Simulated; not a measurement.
# NaGeCl3 (model cell, started as cubic perovskite with Ge in the octahedra): following an unstable mode

Aim: this structure of NaGeCl3 (model cell, started as cubic perovskite with Ge in the octahedra) is to be tested for unstable modes, and one is followed downhill.

Calculated with an electronic-structure code; DFT PBEsol, scalar-relativistic, plane waves, PAW; PAW set soft_1.

The structure was built from a prototype and need not be the compound's stable phase.

**1. Starting point**

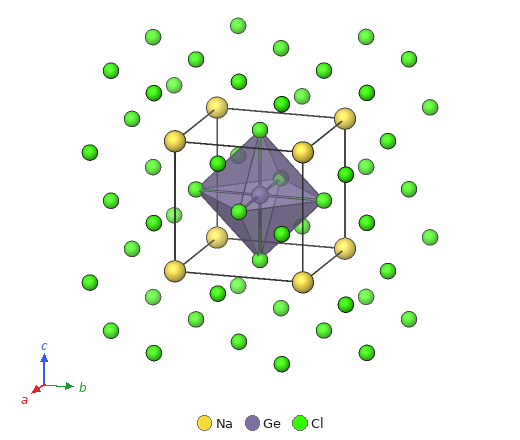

Start, viewed slightly off an axis; sodium yellow, germanium purple, chlorine green. Some periodic images of atoms are drawn too.

**2. Phonons on a q mesh**

The cell comes from relaxations at this level that are not shown. Stability and thermal properties need the whole zone. Linear response on a 2×2×2 q mesh gives force constants as far as a supercell of that size would, and the tensors from the zone-centre run are typed in so that the long-range dipole term is interpolated apart.

input.yaml

```yaml
crystal:
  lattice:
    - [5.1274103071, 0.0, 0.0]
    - [0.0, 5.1274103071, 0.0]
    - [0.0, 0.0, 5.1274103071]
  atoms:
    - { symbol: Na, position: [0.0, 0.0, 0.0] }
    - { symbol: Ge, position: [0.5, 0.5, 0.5] }
    - { symbol: Cl, position: [0.5, 0.5, 0.0] }
    - { symbol: Cl, position: [0.5, 0.0, 0.5] }
    - { symbol: Cl, position: [0.0, 0.5, 0.5] }
kpoints:
  mp_grid: { grid: [12, 12, 12] }
hamiltonian:
  xc: pbesol
  pseudopotentials: { kind: paw, paw: { folder: soft_1 }, xc_functional: pbe }
scf:
  occupations: { method: fixed }
output:
  eigenvalues: true
phonons:
  method: dfpt
  qmesh: [2, 2, 2]
  temperatures: { t_max: 1000, t_step: 50 }
  qpath:
    path:
      - [[0.0, 0.0, 0.0], [0.0, 0.5, 0.0], [0.5, 0.5, 0.0], [0.0, 0.0, 0.0], [0.5, 0.5, 0.5], [0.0, 0.5, 0.0]]
      - [[0.5, 0.5, 0.5], [0.5, 0.5, 0.0]]
    npoints: 10
  non_analytic_term:
    high_frequency_dielectric_tensor: [[7.5307, 0.0, 0.0], [0.0, 7.5307, 0.0], [0.0, 0.0, 7.5307]]
    born_effective_charges:
      - { species: Na, tensor: [[1.3094, 0.0, 0.0], [0.0, 1.3094, 0.0], [0.0, 0.0, 1.3094]] }
      - { species: Ge, tensor: [[5.0496, 0.0, 0.0], [0.0, 5.0496, 0.0], [0.0, 0.0, 5.0496]] }
      - { species: Cl, tensor: [[-0.545, 0.0, 0.0], [0.0, -0.545, 0.0], [0.0, 0.0, -5.269]] }
      - { species: Cl, tensor: [[-0.545, 0.0, 0.0], [0.0, -5.269, 0.0], [0.0, 0.0, -0.545]] }
      - { species: Cl, tensor: [[-5.269, 0.0, 0.0], [0.0, -0.545, 0.0], [0.0, 0.0, -0.545]] }
    source: "zone-centre run at this cell"
```

Command:

```bash
$ dft run input.yaml --threads 8 --pin off --max-ram 16384MiB --backend cpu --events-out ev --progress --plain --runs-dir out
```

Numbers of over 12 decimals in the logs are rounded to 6 here.

The program printed:

```text
Engine: dft, aarch64-unknown-linux-gnu
Pseudopotentials: kind: paw
Pseudopotential: Na, paw, valence charge 9, recommended cutoff 420 eV (normal), soft_1/Na.paw
Pseudopotential: Ge, paw, valence charge 14, recommended cutoff 420 eV (normal), soft_1/Ge.paw
Pseudopotential: Cl, paw, valence charge 7, recommended cutoff 420 eV (normal), soft_1/Cl.paw
Functional definition: PBEsol
  exchange = pbesol_x
  correlation = pbesol_c
Crystal: 5 atoms, lattice volume = 134.801 Å³
Basis set: ecut = 420 eV, 2601 PW (Γ), exchange–correlation on 72×72×72 points (8 copies of the dense FFT grid, shifted against one another)
Bands: 27, of which v1, the nominal top of the filled ones, is band 22 counted from 1 (21 counted from 0)
Symmetry: 48 space group operations
k-points: 84 of 1728
Non-local potential: Na, projectors of the file, l = 0: 3, l = 1: 2, l = 2: 1
Non-local potential: Ge, projectors of the file, l = 0: 2, l = 1: 2, l = 2: 3, l = 3: 1
Non-local potential: Cl, projectors of the file, l = 0: 2, l = 1: 2, l = 2: 1
PAW form: soft (Blöchl's): semilocal exchange-correlation on the pseudo side does not see the compensation charge
PAW frozen core: Na, regenerated for the run's functional, and the local potential with it (the file was generated under x = pbe(κ = 0.804, μ = 0.219515), c = pbe(β = 0.066725))
PAW frozen core: Ge, regenerated for the run's functional, and the local potential with it (the file was generated under x = pbe(κ = 0.804, μ = 0.219515), c = pbe(β = 0.066725))
PAW frozen core: Cl, regenerated for the run's functional, and the local potential with it (the file was generated under x = pbe(κ = 0.804, μ = 0.219515), c = pbe(β = 0.066725))
PAW one-centre angular grid: Na, 110 points (default); XC on 64 Gauss nodes
PAW one-centre angular grid: Ge, 590 points (default); XC on 64 Gauss nodes
PAW one-centre angular grid: Cl, 110 points (default); XC on 64 Gauss nodes
Initial density: superposition of atomic densities (chi_scale 0.1, normalization cell, long waves kept (reshape's long-wave potential 0.02 eV rms))
Initial wavefunctions: pseudopotential atomic-orbital guess
Functional: x = pbesol(κ = 0.804, μ = 0.123457), c = pbesol(β = 0.046)
SCF iter   1: F=—  HF=-8918.521809 eV  |F-HF|=—  |Δ(HF+E_count)|=         —  Δρ=5.03e-2  dr2=2.94e0  ethr=3.10e-3  ⟨swp⟩=5.1  Hψ=9374  notcnv=0  defer=214
preconditioner: auto → Resta (q_TF=auto, 2.264 Å⁻¹)  ε∞=3.7  [insulator: Δε(μ)=0.000 eV  Ē_g=9.900 eV  n_scr=26 (ndim 8)  ℏωp=16.3 eV  f_vac=0.027  ε∞_Penn≈3.7]
SCF iter   2: F=—  HF=-8917.357568 eV  |F-HF|=—  |Δ(HF+E_count)|=    1.16e0  Δρ=1.79e-2  dr2=4.79e-1  ethr=3.10e-3  ⟨swp⟩=3.0  Hψ=5292  notcnv=0  defer=217
SCF iter   3: F=—  HF=-8917.171670 eV  |F-HF|=—  |Δ(HF+E_count)|=   1.86e-1  Δρ=6.01e-3  dr2=6.67e-2  ethr=1.09e-3  ⟨swp⟩=2.6  Hψ=4255  notcnv=0  defer=240
SCF iter   4: F=—  HF=-8917.159066 eV  |F-HF|=—  |Δ(HF+E_count)|=   1.26e-2  Δρ=2.19e-3  dr2=8.14e-3  ethr=1.51e-4  ⟨swp⟩=3.0  Hψ=4055  notcnv=0  defer=246
SCF iter   5: F=—  HF=-8917.158062 eV  |F-HF|=—  |Δ(HF+E_count)|=   1.00e-3  Δρ=7.78e-4  dr2=8.99e-4  ethr=1.85e-5  ⟨swp⟩=2.6  Hψ=4198  notcnv=0  defer=248
SCF iter   6: F=—  HF=-8917.158500 eV  |F-HF|=—  |Δ(HF+E_count)|=   4.38e-4  Δρ=1.29e-4  dr2=2.54e-5  ethr=2.04e-6  ⟨swp⟩=2.0  Hψ=3924  notcnv=0  defer=248
SCF iter   7: F=—  HF=-8917.158548 eV  |F-HF|=—  |Δ(HF+E_count)|=   4.79e-5  Δρ=5.59e-5  dr2=4.47e-6  ethr=5.77e-8  ⟨swp⟩=2.0  Hψ=3933  notcnv=0  defer=248
SCF iter   8: F=—  HF=-8917.158546 eV  |F-HF|=—  |Δ(HF+E_count)|=   2.35e-6  Δρ=1.19e-5  dr2=3.26e-7  ethr=1.01e-8  ⟨swp⟩=2.0  Hψ=4045  notcnv=0  defer=205
SCF iter   9: F=—  HF=-8917.158549 eV  |F-HF|=—  |Δ(HF+E_count)|=   3.06e-6  Δρ=3.44e-6  dr2=2.22e-8  ethr=7.41e-10  ⟨swp⟩=2.0  Hψ=4040  notcnv=0  defer=147
SCF iter  10: F=—  HF=-8917.158549 eV  |F-HF|=—  |Δ(HF+E_count)|=   4.12e-8  Δρ=5.99e-7  dr2=6.40e-10  ethr=5.05e-11  ⟨swp⟩=2.0  Hψ=3944  notcnv=0  defer=148
SCF iter  11: F=—  HF=-8917.158549 eV  |F-HF|=—  |Δ(HF+E_count)|=   2.37e-9  Δρ=2.15e-7  dr2=7.36e-11  ethr=1.46e-12  ⟨swp⟩=2.0  Hψ=3920  notcnv=0  defer=148
SCF iter  12: F=-8917.158549 eV  HF=-8917.158549 eV  |F-HF|=3.64e-12  |Δ(HF+E_count)|=  2.76e-10  Δρ=4.74e-8  dr2=5.21e-12  ethr=1.00e-12  ⟨swp⟩=15.4  Hψ=14758  notcnv=0
SCF 1 converged in 12 iterations: F = -8917.158549 eV  dr2 = 5.21e-12
  greatest PAW one-centre occupation: 0.999 electrons in one spin orbital (limit 2), on the Na atom at site 0 (counted from 0), in its partial waves of l = 0
NSCF: frozen V_eff on 84 k-points
NSCF: frozen V_eff on 343 k-points
DFPT response loops at q = (0, 0, 0) (fractional): preconditioner auto → none (the input reference at scf.mixing.eps_inf says where Resta's filter doesn't serve); β = 0.50; Broyden in place of MSR1
NSCF: frozen V_eff on 686 k-points
DFPT response loops at q = (0, 0, -0.5) (fractional): mixed as the last ones told, above
NSCF: frozen V_eff on 686 k-points
DFPT response loops at q = (0, -0.5, -0.5) (fractional): mixed as the last ones told, above
NSCF: frozen V_eff on 686 k-points
DFPT response loops at q = (-0.5, -0.5, -0.5) (fractional): mixed as the last ones told, above
SCF converged after 12 iterations
Free energy (F): -8917.158549 eV
Harris-Foulkes:  -8917.158549 eV  (|F-HF|=3.64e-12)
Internal energy: -8917.158549 eV  (E = F + TS)
E sigma→0 (E₀):  -8917.158549 eV
Fermi energy:    4.571986 eV
--- Per-component energies (eV) ---
  E_band       = -514.014513
  E_kinetic    = 660.773543
  E_local      = -5011.220536  (includes V_loc(G=0)·N_el)
  E_nonlocal   = 585.948506
  E_hartree    = 2046.687214
  E_xc         = -427.101896
  E_vxc        = -460.395837  (∫ρ·V_xc dr)
  E_paw        = -4171.552038  (= ΣΔE_a)
  E_vpaw       = -382.494929  (= ΣTr[D̂ρ^β])
  E_aug_tail   = 0.000331  (compensation charges beyond the density's cutoff)
  E_ewald      = -2601.901603
  E_core_change = 1.207928  (= ΣΔE_core)
  E_smearing   = -0.000000  (= −TS)
  E_closure    = -0.000000  (closes the sum)
  Σ components = -8917.158549   (vs F -8917.158549, Δ=0.00e0)
--- Band table (eV; the first three rows and the last of 84) ---
  k-point 0: bands = [... 18 lower, 0.6925, 0.7739, 0.7739, 0.7739, 5.4119, 9.4622, 9.4622, 9.4705, ... 1 higher]
  k-point 1: bands = [... 18 lower, 0.6807, 0.7632, 0.7632, 0.7768, 5.4892, 9.4169, 9.4478, 9.4478, ... 1 higher]
  k-point 2: bands = [... 18 lower, 0.6490, 0.7508, 0.7508, 0.8157, 5.7097, 9.0408, 9.2681, 9.4112, ... 1 higher]
  k-point 83: bands = [... 18 lower, 1.3479, 1.3479, 1.3479, 4.5720, 4.9197, 4.9197, 4.9197, 6.3794, ... 1 higher]
--- Phonons (Γ-DFPT): 4 representative perturbations + reference (Σ response iterations 12) ---
  ASR residual: 5.850e-5 → 0.000e0 eV/Å²; symmetrization residual: 5.549e-6 eV/Å²
  ASR residual per site (eV/Å²): 5.85e-5 1.68e-5 3.51e-5 3.51e-5 3.51e-5
  Γ frequencies (cm⁻¹): -89.48 -89.48 -89.48 0.00 0.00 0.00 15.84 15.84 15.84 34.58 34.58 34.58 103.34 103.34 103.34
--- Phonons (arbitrary-q DFPT): 4 irreducible q on the 2×2×2 mesh ---
  q = [0.0000, 0.0000, 0.0000] (star 1, of the zone-centre solve; hermiticity 1.78e-5, symmetrization 9.42e-12): -89.48 -89.48 -89.48 -0.00 -0.00 -0.00 15.84 15.84 15.84 34.58 34.58 34.58 103.34 103.34 103.34
  q = [0.0000, 0.0000, -0.5000] (star 3, 9 solved perturbations in 2646 linear systems a pass and spin channel, the states on 343 of 1728 k-point pairs; hermiticity 1.54e-6, symmetrization 2.08e-9): -82.21 -82.21 -20.44 -20.44 42.48 42.48 55.71 64.58 68.07 69.74 69.74 88.06 88.06 185.18 256.58
  q = [0.0000, -0.5000, -0.5000] (star 3, 9 solved perturbations in 2646 linear systems a pass and spin channel, the states on 343 of 1728 k-point pairs; hermiticity 1.73e-6, symmetrization 2.01e-8): -79.42 -79.42 -74.17 -71.02 51.64 57.92 57.92 72.31 73.83 73.83 118.62 186.09 186.09 231.52 262.15
  q = [-0.5000, -0.5000, -0.5000] (star 1, 4 solved perturbations in 931 linear systems a pass and spin channel, the states on 343 of 1728 k-point pairs; hermiticity 7.21e-7, symmetrization 4.06e-10): -83.49 -83.49 -83.49 -74.19 -74.19 -74.19 124.07 124.07 124.07 177.21 177.21 177.21 231.12 231.12 268.96
  sum rule: each row above includes the acoustic sum rule's correction from the zone centre's row sums; it moved no ω² by more than (0.83 cm⁻¹)²
  mesh force constants: q→R imaginary residual 8.03e-18; ASR residual 5.850e-5 → 0.000e0 eV/Å²; symmetrization residual 5.329e-15 eV/Å²
  interpolated dispersion: 63 rows × 15 modes
  density of states and harmonic sums: on the 12×12×12 q-mesh, interpolated from the force constants of a 2×2×2 supercell (with the dipole–dipole term of supplied tensors)
  largest difference from the sums on the solved wave vectors: F 1.01e-1 eV, S 1.12e-4 and C_V 5.68e-5 eV/K
  zero-point energy: 0.075838 eV/cell   skipped modes (ω ≤ 0): 386, of them read as no rigid motion or as one in doubt: 383 (4.624e0 modes/cell left out, lowest -89.48 cm⁻¹)   left out of the sums: 3.08e-1 of the cell's modes: C_V's classical limit lies that fraction below 3 k_B per atom; for a crystal, a wire or a layer, F and S can be off by more, and a phonons.interpolated_qmesh denser along its periods is the remedy for the sampling
```

Elapsed: 5 min, on 8 threads of Arm Neoverse V1, shared host; peak memory 3 GiB.

Numbers from this step:

```yaml
gap_on_the_k_mesh: 0.3477 eV
volume_per_atom: 26.96 Å³
sum_rule_residual_before_enforcement: 5.85e-5 eV/Å²
lowest_frequency_on_the_path: -89.48 cm⁻¹
point_group: m-3m
highest_frequency_on_the_path_or_at_a_solved_wavevector: 269 cm⁻¹
highest_optical_mode_at_the_zone_centre_no_lo_to_term: 103.3 cm⁻¹
lowest_optical_zone_centre_mode: -89.48 cm⁻¹
lowest_mode_on_the_q_mesh_acoustic_modes_at_gamma_apart: -89.48 cm⁻¹
```

Frequencies (cm⁻¹) solved at each irreducible wavevector; negative means imaginary. Frequencies by wavevector, by row:

| q in reciprocal lattice units | star | mode 1 | mode 2 | mode 3 | mode 4 | mode 13 | mode 14 | mode 15 |
| --- | --- | --- | --- | --- | --- | --- | --- | --- |
| 0 0 0 | 1 | -89.5 | -89.5 | -89.5 | 0 | 103.3 | 103.3 | 103.3 |
| 0 0 -0.5 | 3 | -82.2 | -82.2 | -20.4 | -20.4 | 88.1 | 185.2 | 256.6 |
| 0 -0.5 -0.5 | 3 | -79.4 | -79.4 | -74.2 | -71 | 186.1 | 231.5 | 262.1 |
| -0.5 -0.5 -0.5 | 1 | -83.5 | -83.5 | -83.5 | -74.2 | 231.1 | 231.1 | 269 |

Interpolated from a 2×2×2 q mesh, with the LO-TO term (at Γ the limit along the path; where Γ stands inside the path, tables give the limit on arrival). The phonon branches at the labelled points (cm⁻¹):

| point | branch 1 | branch 2 | branch 3 | branch 4 | branch 12 | branch 13 | branch 14 | branch 15 |
| --- | --- | --- | --- | --- | --- | --- | --- | --- |
| Γ | -90 | -90 | -84 | 0 | 102 | 103 | 103 | 243 |
| X | -82 | -82 | -20 | -20 | 88 | 88 | 185 | 257 |
| M | -79 | -79 | -74 | -71 | 186 | 186 | 232 | 262 |
| Γ | -90 | -90 | -84 | 0 | 102 | 103 | 103 | 243 |
| R | -84 | -84 | -84 | -74 | 177 | 231 | 231 | 269 |
| X | -82 | -82 | -20 | -20 | 88 | 88 | 185 | 257 |
| jump to R | -84 | -84 | -84 | -74 | 177 | 231 | 231 | 269 |
| M | -79 | -79 | -74 | -71 | 186 | 186 | 232 | 262 |

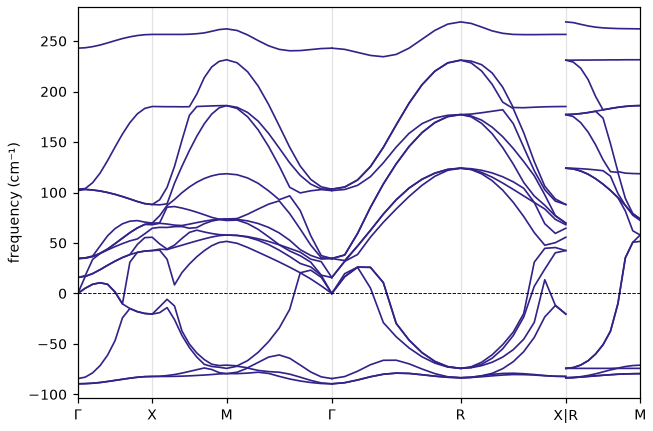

Phonon branches along the path.

Symmetry leaves 4 wavevectors to solve. The lowest mode among them, the acoustic zeros apart, lies at Γ and is imaginary, 89.5i cm⁻¹, so the energy falls along it.

**3. The mode frozen in, largest atomic shift 0 Å**

The mode followed lies at Γ with frequency 89.5i cm⁻¹ and is 3-fold degenerate, the softest among the wavevectors solved. At small amplitude the distorted cell has space group no. 160 by a symmetry search on the positions. The undistorted cell that holds it gives the zero of energy on the same k mesh.

input.yaml, the sections that differ from step 2:

```yaml
scf:
  occupations: { method: gaussian, width: 0.02 }
output:
  forces: true
  stress: true
  eigenvalues: true
# crystal, kpoints, hamiltonian: as in step 2
# phonons: removed
```

The program printed:

```text
[...]
Crystal: 5 atoms, lattice volume = 134.801 Å³
Basis set: ecut = 420 eV, 2601 PW (Γ), exchange–correlation on 72×72×72 points (8 copies of the dense FFT grid, shifted against one another)
Bands: 27, of which v1, the nominal top of the filled ones, is band 22 counted from 1 (21 counted from 0)
Symmetry: 48 space group operations
[...]
k-points: 84 of 1728
[...]
k-point 0: bands = [... 18 lower, 0.6924, 0.7739, 0.7739, 0.7739, 5.4118, 9.4619, 9.4619, 9.4705, ... 1 higher]
  k-point 1: bands = [... 18 lower, 0.6807, 0.7632, 0.7632, 0.7768, 5.4891, 9.4166, 9.4477, 9.4477, ... 1 higher]
  k-point 2: bands = [... 18 lower, 0.6490, 0.7507, 0.7507, 0.8157, 5.7096, 9.0407, 9.2679, 9.4112, ... 1 higher]
  k-point 83: bands = [... 18 lower, 1.3478, 1.3478, 1.3478, 4.5719, 4.9196, 4.9196, 4.9196, 6.3794, ... 1 higher]
[key lines of the parts left out:]
SCF converged after 9 iterations
Free energy (F): -8917.158549 eV
Fermi energy:    4.745117 eV
P = ⅓ Tr σ = -0.0000 GPa (-0.000 kbar)
```

Run time: 3 s. Hardware: 8 threads; peak memory 0.67 GiB.

This step gave:

- pressure: -2.60e-5 GPa
- energy from the undistorted cell: 0 meV/atom

At this level the gap is 0.35 eV on the k-mesh of the self-consistent run, which can miss the band edges.

**4. The mode frozen in, largest atomic shift 0.6 Å**

The atoms are moved along the unstable eigenvector, the largest shift by 0.6 Å, with the cell fixed.

input.yaml, the sections that differ from step 3:

```yaml
crystal:
  lattice:
    - [5.1274103071, 0.0, 0.0]
    - [0.0, 5.1274103071, 0.0]
    - [0.0, 0.0, 5.1274103071]
  atoms:
    - { symbol: Na, position: [0.0675604527, -0.0675604527, -0.0675604527] }
    - { symbol: Ge, position: [0.4992384951, 0.5007615049, 0.5007615049] }
    - { symbol: Cl, position: [0.4820931386, 0.5179068614, 0.0064399055] }
    - { symbol: Cl, position: [0.4820931386, 0.0064399055, 0.5179068614] }
    - { symbol: Cl, position: [-0.0064399055, 0.5179068614, 0.5179068614] }
# kpoints, hamiltonian, scf, output: as in step 3
```

The program printed:

```text
[...]
Crystal: 5 atoms, lattice volume = 134.801 Å³
Basis set: ecut = 420 eV, 2601 PW (Γ), exchange–correlation on 72×72×72 points (8 copies of the dense FFT grid, shifted against one another)
Bands: 27, of which v1, the nominal top of the filled ones, is band 22 counted from 1 (21 counted from 0)
Symmetry: 6 space group operations
[...]
k-point 0: bands = [... 18 lower, 0.6435, 0.6620, 0.7109, 0.7109, 5.6197, 8.9356, 9.3038, 9.3038, ... 1 higher]
  k-point 1: bands = [... 18 lower, 0.6293, 0.6505, 0.6978, 0.7241, 5.6945, 8.9041, 9.2968, 9.2986, ... 1 higher]
  k-point 2: bands = [... 18 lower, 0.5813, 0.6458, 0.6781, 0.7707, 5.9088, 8.6776, 9.1551, 9.2840, ... 1 higher]
  k-point 188: bands = [... 18 lower, 1.2242, 1.2242, 1.2969, 4.2600, 4.8830, 4.8830, 5.0045, 6.6281, ... 1 higher]
[key lines of the parts left out:]
SCF converged after 10 iterations
Free energy (F): -8917.276076 eV
Fermi energy:    4.567321 eV
P = ⅓ Tr σ = 0.3920 GPa (3.920 kbar)
```

Elapsed: 12 s, on 8 threads; peak memory 0.87 GiB.

Numbers from this step:

| Item | Value |
| --- | --- |
| pressure | 0.3920 GPa |
| gap on the k-mesh | 0.6159 eV |
| energy from the undistorted cell | -23.50 meV/atom |

The energy, extrapolated to zero smearing, is -23.50 meV/atom against the undistorted cell.

The run ends at a pressure of 0.39 GPa, with forces up to 0.23 eV/Å.

**5. Energy along the mode, all amplitudes (two of the runs are shown above)**

An imaginary frequency means negative curvature, so the energy should fall and then rise again as anharmonic terms take over.

Numbers from this step:

```
depth at the lowest point sampled  : 23.50 meV/atom
largest atomic shift at that point : 0.6 Å
```

Table of energy from the parent by largest atomic shift:

| largest atomic shift (Å) | energy from the parent (meV/atom) |
| --- | --- |
| 0.000 | 0 |
| 0.040 | -0.133 |
| 0.080 | -0.531 |
| 0.140 | -1.62 |
| 0.220 | -3.92 |
| 0.320 | -8.04 |
| 0.450 | -14.9 |
| 0.600 | -23.5 |

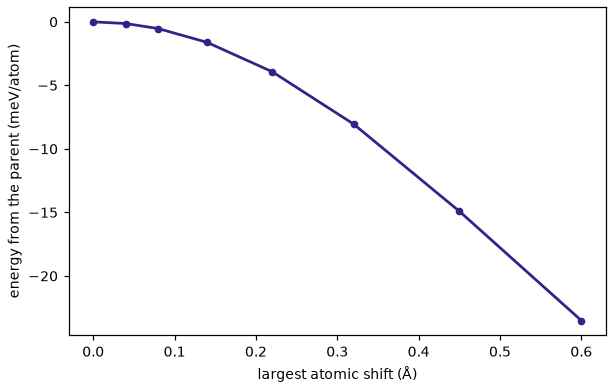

Energy from the parent, plotted against largest atomic shift.

Displacement at unit largest shift by atom:

| atom | x (Å) | y (Å) | z (Å) | size |
| --- | --- | --- | --- | --- |
| Na1 | 0.577 | -0.577 | -0.577 | 0.999 |
| Ge2 | -0.007 | 0.007 | 0.007 | 0.012 |
| Cl3 | -0.153 | 0.153 | 0.055 | 0.223 |
| Cl4 | -0.153 | 0.055 | 0.153 | 0.223 |
| Cl5 | -0.055 | 0.153 | 0.153 | 0.223 |

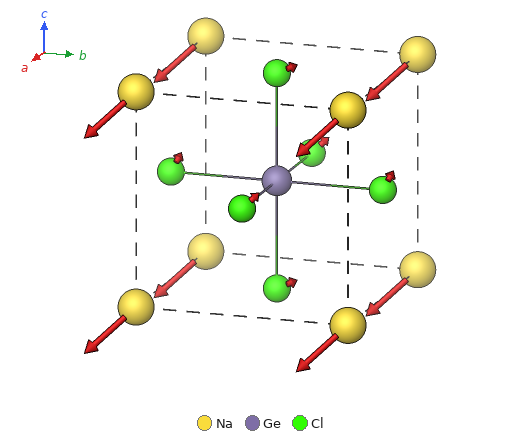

Displacement at unit largest shift as arrows, the longest 0.999 Å. Some periodic images of atoms are drawn too.

The lowest of the steps tried is the last one, at 0.6 Å, 23.5 meV/atom below the parent; the bottom of the well need not coincide with a step.

(Continued in part 2 of 3.)

[Logs are printed without paths, hosts, clocks, repeated set-up lines and the standing remarks that a program may print on its own settings, such as how far it seeks lower states.]

[Hosts, paths, dates, database ids (printed as entryN), source tags and the programs' standing remarks are cut or masked in the printed files.]
